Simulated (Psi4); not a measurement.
Frequency calculation, with input and output: GeNH4O

GeNH4O, multiplicity 2, SMILES [NH][GeH2][OH], computed with PBE0/6-311G**, UKS (Psi4 1.11).

The geometry was optimised with PBE0/6-311G**.

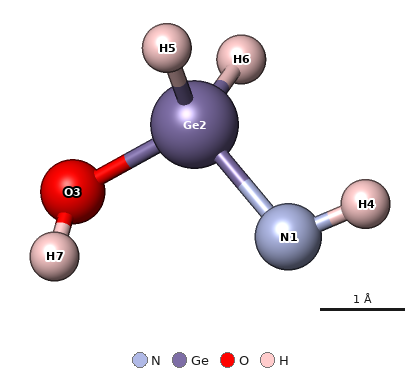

The structure (ball-and-stick view, seen at a tilt; atoms are numbered from 1 in the order of the input). Sticks mark near contacts. Bond lengths as drawn: Ge–H 1.53 to 1.54 Å, Ge–N 1.86 Å, Ge–O 1.78 Å, H–N 1.03 Å and H–O 0.96 Å.

## Results in brief

| quantity | value |
| --- | --- |
| outcome | converged |
| total energy | −2208.922910 hartree |
| basis functions | 104 |
| ⟨S²⟩ | 0.754 |
| dipole moment | 1.95 D |
| hardware | 1 thread of Intel Xeon (Sapphire Rapids), 32 GiB of memory available, shared host |
| wall time | 7.8 min |
| peak memory | 1.6 GiB |

## Input file (geh4no_ase.py)
```python
import numpy as np
from ase.calculators.psi4 import Psi4
from ase.io import read
from ase.vibrations import Vibrations

a = read('geh4no.xyz')
calc = Psi4(atoms=a, method='pbe0', basis='6-311G**', memory='1600MB', num_threads=1, charge=0, multiplicity=2, label='psi4-calc', reference='uks')
calc.psi4.set_options({'df_basis_scf': 'def2-universal-jkfit'})
a.calc = calc

vib = Vibrations(a, delta=0.02)
vib.run()
vib.summary()
```

## File geh4no.xyz
```
7
GeH4NO
N     -1.179771    -0.629209    -0.709921
Ge     0.090924     0.358077     0.227415
O      1.492035    -0.710248     0.457564
H     -2.072380    -0.122006    -0.716151
H      0.460094     1.578726    -0.638959
H     -0.344397     0.760837     1.640759
H      1.616616    -1.296009    -0.292094
```

Launched with:
```bash
python geh4no_ase.py
```

## Output
```
gradient() will perform analytic gradient computation.

   => Loading Basis Set <=

    Name: 6-311G**
    Role: ORBITAL
    Keyword: BASIS

         ---------------------------------------------------------
                                   SCF
                              UKS Reference
                        1 Threads,   1525 MiB Core
         ---------------------------------------------------------

  ==> Geometry <==

    Molecular point group: c1
    Full point group: C1

    Geometry (in Angstrom), charge = 0, multiplicity = 2:

       Center              X                  Y                   Z               Mass
    ------------   -----------------  -----------------  -----------------  -----------------
         N           -1.306894424176    -0.696156523576    -0.841481955503    14.003074004430
         GE          -0.036199424176     0.291129476424     0.095854044497    73.921177761000
         O            1.364911575824    -0.777195523576     0.326003044497    15.994914619570
         H           -2.199503424176    -0.188953523576    -0.847711955503     1.007825032230
         H            0.332970575824     1.511778476424    -0.770519955503     1.007825032230
         H           -0.471520424176     0.693889476424     1.509198044497     1.007825032230
         H            1.489492575824    -1.362956523576    -0.403654955503     1.007825032230

  Running in c1 symmetry.

  Rotational constants: A =      0.49749  B =      0.22667  C =      0.16652 [cm^-1]
  Rotational constants: A =  14914.34062  B =   6795.54232  C =   4992.00326 [MHz]
  Nuclear repulsion =  203.750119109216911

  Charge       = 0
  Multiplicity = 2
  Electrons    = 51
  Nalpha       = 26
  Nbeta        = 25

  ==> Algorithm <==

  SCF Algorithm Type is DF.
  DIIS enabled.
  MOM disabled.
  Fractional occupation disabled.
  Guess Type is SAD.
  Energy threshold   = 1.00e-08
  Density threshold  = 1.00e-08
  Integral threshold = 1.00e-12

  ==> Primary Basis <==

  Basis Set: 6-311G**
    Blend: 6-311G**
    Number of shells: 50
    Number of basis functions: 104
    Number of Cartesian functions: 109
    Spherical Harmonics?: true
    Max angular momentum: 2

  ==> DFT Potential <==

   => LibXC <=

    Version 7.1.2

   => Composite Functional: PBE0 <=

    PBE0 Hyb-GGA Exchange-Correlation Functional

    Deriv               =              1
    GGA                 =           TRUE
    Meta                =          FALSE

    Exchange Hybrid     =           TRUE
    MP2 Hybrid          =          FALSE

   => Exchange Functionals <=

    0.7500   Perdew, Burke & Ernzerhof

   => Exact (HF) Exchange <=

    0.2500               HF

   => Correlation Functionals <=

    1.0000   Perdew, Burke & Ernzerhof

   => LibXC Density Thresholds  <==

    XC_HYB_GGA_XC_PBEH:  1.00E-15

   => Molecular Quadrature <=

    Radial Scheme          =       TREUTLER
    Pruning Scheme         =           NONE
    Nuclear Scheme         =       TREUTLER

    Blocking Scheme        =         OCTREE
    BS radius alpha        =              1
    Pruning alpha          =              1
    Radial Points          =             75
    Spherical Points       =            302
    Total Points           =         152849
    Total Blocks           =           1192
    Max Points             =            256
    Max Functions          =            104
    Weights Tolerance      =       1.00E-15

   => Loading Basis Set <=

    Name: DEF2-UNIVERSAL-JKFIT
    Role: JKFIT
    Keyword: DF_BASIS_SCF

  ==> Integral Setup <==

  DFHelper Memory: AOs need 0.044 GiB; user supplied 0.793 GiB.
  SCF_SUBTYPE=INCORE selected. In-core MEM_DF algorithm will be used.
  Using in-core AOs.

  ==> MemDFJK: Density-Fitted J/K Matrices <==

    J tasked:                   Yes
    K tasked:                   Yes
    wK tasked:                   No
    Memory [MiB]:               811
    Algorithm:                 Core
    Schwarz Cutoff:           1E-12
    Mask sparsity (%):       1.6642
    Fitting Condition:        1E-10

   => Auxiliary Basis Set <=

  Basis Set: DEF2-UNIVERSAL-JKFIT
    Blend: DEF2-UNIVERSAL-JKFIT
    Number of shells: 134
    Number of basis functions: 492
    Number of Cartesian functions: 637
    Spherical Harmonics?: true
    Max angular momentum: 5

  Cached 100.0% of DFT collocation blocks in 0.325 [GiB].

  Minimum eigenvalue in the overlap matrix is 7.7894398458E-03.
  Reciprocal condition number of the overlap matrix is 1.6239133889E-03.
    Using symmetric orthogonalization.

  ==> Pre-Iterations <==

  SCF Guess: Superposition of Atomic Densities via on-the-fly atomic UHF (no occupation information).

   -------------------------
    Irrep   Nso     Nmo
   -------------------------
     A        104     104
   -------------------------
    Total     104     104
   -------------------------

  ==> Iterations <==

                           Total Energy        Delta E     RMS |[F,P]|

   @DF-UKS iter SAD: -2205.25846801550642   -2.20526e+03   0.00000e+00
   @DF-UKS iter   1: -2207.24278602139475   -1.98432e+00   3.20451e-02 ADIIS/DIIS
   @DF-UKS iter   2: -2202.63343090074795    4.60936e+00   6.73629e-02 ADIIS/DIIS
   @DF-UKS iter   3: -2208.81483135184453   -6.18140e+00   8.32553e-03 ADIIS/DIIS
   @DF-UKS iter   4: -2208.90023425097843   -8.54029e-02   2.28171e-03 ADIIS/DIIS
   @DF-UKS iter   5: -2208.92175170933251   -2.15175e-02   5.10644e-04 ADIIS/DIIS
   @DF-UKS iter   6: -2208.92255936335960   -8.07654e-04   1.48432e-04 ADIIS/DIIS
   @DF-UKS iter   7: -2208.92265756857887   -9.82052e-05   3.18692e-05 DIIS
   @DF-UKS iter   8: -2208.92266374511792   -6.17654e-06   6.35249e-06 DIIS
   @DF-UKS iter   9: -2208.92266458256972   -8.37452e-07   3.04657e-06 DIIS
   @DF-UKS iter  10: -2208.92266484105585   -2.58486e-07   1.31644e-06 DIIS
   @DF-UKS iter  11: -2208.92266494374553   -1.02690e-07   7.10992e-07 DIIS
   @DF-UKS iter  12: -2208.92266498472964   -4.09841e-08   3.47547e-07 DIIS
   @DF-UKS iter  13: -2208.92266499635161   -1.16220e-08   7.74315e-08 DIIS
   @DF-UKS iter  14: -2208.92266499661673   -2.65118e-10   2.02324e-08 DIIS
   @DF-UKS iter  15: -2208.92266499662355   -6.82121e-12   4.16725e-09 DIIS
  Energy and wave function converged.

  ==> Post-Iterations <==

   Electrons on quadrature grid:
      Nalpha   =   25.9999961915 ; deviation = -3.809e-06
      Nbeta    =   24.9999946057 ; deviation = -5.394e-06
      Ntotal   =   50.9999907971 ; deviation = -9.203e-06

   @Spin Contamination Metric:   3.996641474E-03
   @S^2 Expected:                7.500000000E-01
   @S^2 Observed:                7.539966415E-01
   @S   Expected:                5.000000000E-01
   @S   Observed:                5.000000000E-01

    Orbital Energies [Eh]
    ---------------------

    Alpha Occupied:

       1A   -399.104233     2A    -49.929959     3A    -44.411766
       4A    -44.411640     5A    -44.411437     6A    -19.188875
       7A    -14.408921     8A     -6.305194     9A     -4.461572
      10A     -4.460872    11A     -4.459697    12A     -1.260671
      13A     -1.256060    14A     -1.254126    15A     -1.252092
      16A     -1.251787    17A     -1.010323    18A     -0.862552
      19A     -0.582104    20A     -0.482915    21A     -0.438381
      22A     -0.400404    23A     -0.359846    24A     -0.331423
      25A     -0.317267    26A     -0.306700

    Alpha Virtual:

      27A      0.016643    28A      0.029165    29A      0.053299
      30A      0.084208    31A      0.106541    32A      0.117703
      33A      0.132137    34A      0.195233    35A      0.224052
      36A      0.277846    37A      0.336279    38A      0.359410
      39A      0.371302    40A      0.389039    41A      0.459615
      42A      0.488902    43A      0.610721    44A      0.636646
      45A      0.656301    46A      0.673364    47A      0.740834
      48A      0.755451    49A      0.832324    50A      0.861998
      51A      0.886330    52A      0.905849    53A      0.931820
      54A      0.973739    55A      1.024876    56A      1.267359
      57A      1.351091    58A      1.365402    59A      1.377521
      60A      1.426612    61A      1.515498    62A      1.539227
      63A      1.616068    64A      1.706842    65A      1.757641
      66A      1.808991    67A      1.845526    68A      2.024845
      69A      2.063168    70A      2.131979    71A      2.273848
      72A      2.310333    73A      2.319344    74A      2.344780
      75A      2.392124    76A      2.434736    77A      2.479235
      78A      2.516419    79A      2.616975    80A      2.717443
      81A      2.824000    82A      2.944111    83A      2.969158
      84A      3.108662    85A      3.172644    86A      3.231760
      87A      3.681082    88A      3.754285    89A      3.816060
      90A      4.312723    91A      4.532271    92A      4.587927
      93A      4.716597    94A      4.880273    95A      5.078103
      96A      5.558974    97A      5.757010    98A     35.479634
      99A     44.174151   100A     50.020122   101A    224.704818
     102A    224.724215   103A    224.729144   104A    844.167454

    Beta Occupied:

       1A   -399.104351     2A    -49.929791     3A    -44.411679
       4A    -44.411572     5A    -44.411301     6A    -19.189024
       7A    -14.388839     8A     -6.305114     9A     -4.461628
      10A     -4.460757    11A     -4.459481    12A     -1.260629
      13A     -1.256013    14A     -1.253549    15A     -1.252065
      16A     -1.251468    17A     -1.010452    18A     -0.805264
      19A     -0.578758    20A     -0.478113    21A     -0.425275
      22A     -0.386802    23A     -0.354891    24A     -0.314088
      25A     -0.293218

    Beta Virtual:

      26A     -0.113659    27A      0.017712    28A      0.037357
      29A      0.056187    30A      0.086874    31A      0.113250
      32A      0.129969    33A      0.134509    34A      0.201065
      35A      0.223758    36A      0.282391    37A      0.339804
      38A      0.364640    39A      0.377689    40A      0.392339
      41A      0.464724    42A      0.493866    43A      0.621938
      44A      0.645902    45A      0.669610    46A      0.730176
      47A      0.749307    48A      0.764562    49A      0.833154
      50A      0.864092    51A      0.888903    52A      0.909129
      53A      0.936654    54A      0.976849    55A      1.055238
      56A      1.288178    57A      1.352557    58A      1.370571
      59A      1.383487    60A      1.433148    61A      1.519542
      62A      1.545725    63A      1.621837    64A      1.709260
      65A      1.761972    66A      1.812952    67A      1.859792
      68A      2.026849    69A      2.121820    70A      2.178219
      71A      2.278652    72A      2.327743    73A      2.347014
      74A      2.356198    75A      2.415835    76A      2.436342
      77A      2.484138    78A      2.526192    79A      2.618335
      80A      2.729913    81A      2.826547    82A      2.947084
      83A      2.984622    84A      3.108524    85A      3.172625
      86A      3.231621    87A      3.768480    88A      3.775659
      89A      3.822146    90A      4.331552    91A      4.532502
      92A      4.587876    93A      4.719904    94A      4.880145
      95A      5.077777    96A      5.558887    97A      5.757125
      98A     35.498671    99A     44.174249   100A     50.019997
     101A    224.704759   102A    224.724169   103A    224.729057
     104A    844.167371

    Final Occupation by Irrep:
              A
    DOCC [    25 ]
    SOCC [     1 ]
    NA   [    26 ]
    NB   [    25 ]

  @DF-UKS Final Energy: -2208.92266499662355

   => Energetics <=

    Nuclear Repulsion Energy =            203.7501191092169108
    One-Electron Energy =               -3481.2829550130932148
    Two-Electron Energy =                1140.8620906229557477
    DFT Exchange-Correlation Energy =     -72.2519197157031670
    Empirical Dispersion Energy =           0.0000000000000000
    VV10 Nonlocal Energy =                  0.0000000000000000
    Total Energy =                      -2208.9226649966235527

  UHF NO Occupations:
  HONO-2 :   24  A 1.9995890
  HONO-1 :   25  A 1.9989199
  HONO-0 :   26  A 1.0000000
  LUNO+0 :   27  A 0.0010801
  LUNO+1 :   28  A 0.0004110
  LUNO+2 :   29  A 0.0002554
  LUNO+3 :   30  A 0.0002269

Computation Completed

Properties will be evaluated at   0.000000,   0.000000,   0.000000 [a0]

Properties computed using the SCF density matrix

 Multipole Moments:

 ------------------------------------------------------------------------------------
     Multipole            Electronic (a.u.)      Nuclear  (a.u.)        Total (a.u.)
 ------------------------------------------------------------------------------------

 L = 1.  Multiply by 2.5417464519 to convert [e a0] to [Debye]
 Dipole X            :         -0.0663664           -0.4458065           -0.5121729
 Dipole Y            :          2.6282245           -2.1179270            0.5102975
 Dipole Z            :          1.1211222           -1.3751702           -0.2540480
 Magnitude           :                                                    0.7663322

 ------------------------------------------------------------------------------------

	total time  =          9 seconds =       0.15 minutes

         ------------------------------------------------------------
                                   SCF GRAD
         ------------------------------------------------------------

  ==> Geometry <==

    Molecular point group: c1
    Full point group: C1

    Geometry (in Angstrom), charge = 0, multiplicity = 2:

       Center              X                  Y                   Z               Mass
    ------------   -----------------  -----------------  -----------------  -----------------
         N           -1.306894424176    -0.696156523576    -0.841481955503    14.003074004430
         GE          -0.036199424176     0.291129476424     0.095854044497    73.921177761000
         O            1.364911575824    -0.777195523576     0.326003044497    15.994914619570
         H           -2.199503424176    -0.188953523576    -0.847711955503     1.007825032230
         H            0.332970575824     1.511778476424    -0.770519955503     1.007825032230
         H           -0.471520424176     0.693889476424     1.509198044497     1.007825032230
         H            1.489492575824    -1.362956523576    -0.403654955503     1.007825032230

  Nuclear repulsion =  203.750119109216911

  ==> Basis Set <==

  Basis Set: 6-311G**
    Blend: 6-311G**
    Number of shells: 50
    Number of basis functions: 104
    Number of Cartesian functions: 109
    Spherical Harmonics?: true
    Max angular momentum: 2

  ==> DFJKGrad: Density-Fitted SCF Gradients <==

    Gradient:                    1
    J tasked:                  Yes
    K tasked:                  Yes
    wK tasked:                  No
    Integrals threads:           1
    Memory [MiB]:             1144
    Schwarz Cutoff:          1E-12
    Fitting Condition:       1E-10

   => Auxiliary Basis Set <=

  Basis Set: DEF2-UNIVERSAL-JKFIT
    Blend: DEF2-UNIVERSAL-JKFIT
    Number of shells: 134
    Number of basis functions: 492
    Number of Cartesian functions: 637
    Spherical Harmonics?: true
    Max angular momentum: 5

  ==> DFT Potential <==

   => LibXC <=

    Version 7.1.2

   => Composite Functional: PBE0 <=

    PBE0 Hyb-GGA Exchange-Correlation Functional

    Deriv               =              1
    GGA                 =           TRUE
    Meta                =          FALSE

    Exchange Hybrid     =           TRUE
    MP2 Hybrid          =          FALSE

   => Exchange Functionals <=

    0.7500   Perdew, Burke & Ernzerhof

   => Exact (HF) Exchange <=

    0.2500               HF

   => Correlation Functionals <=

    1.0000   Perdew, Burke & Ernzerhof

   => LibXC Density Thresholds  <==

    XC_HYB_GGA_XC_PBEH:  1.00E-15

   => Molecular Quadrature <=

    Radial Scheme          =       TREUTLER
    Pruning Scheme         =           NONE
    Nuclear Scheme         =       TREUTLER

    Blocking Scheme        =         OCTREE
    BS radius alpha        =              1
    Pruning alpha          =              1
    Radial Points          =             75
    Spherical Points       =            302
    Total Points           =         152849
    Total Blocks           =           1192
    Max Points             =            256
    Max Functions          =            104
    Weights Tolerance      =       1.00E-15

  -Total Gradient:
     Atom            X                  Y                   Z
    ------   -----------------  -----------------  -----------------
       1        0.000085035128    -0.000106498718     0.000070687415
       2       -0.000239943922     0.000174328321     0.000170624302
       3        0.002339163681    -0.010633327350    -0.013064512449
       4        0.000015331341     0.000031589206    -0.000068005844
       5        0.000004225258    -0.000055132024     0.000157187895
       6        0.000088503891     0.000053633016    -0.000212745930
       7       -0.002187558602     0.010502793963     0.013130853526

	total time  =          2 seconds =       0.03 minutes
```

## Standard output
```
---------------------
  #    meV     cm^-1
---------------------
  0    3.8i     30.7i
  1    1.9i     15.4i
  2    1.6i     12.6i
  3    0.5i      3.9i
  4    0.1       0.6
  5    0.2       1.4
  6   10.1      81.2
  7   25.6     206.6
  8   32.8     264.2
  9   55.3     445.6
 10   79.1     637.8
 11   80.3     647.8
 12   87.7     707.0
 13   93.9     757.0
 14  104.0     838.6
 15  109.5     882.9
 16  117.1     944.5
 17  262.4    2116.5
 18  268.3    2164.2
 19  428.3    3454.2
 20  485.2    3913.4
---------------------
Zero-point energy: 1.120 eV
```
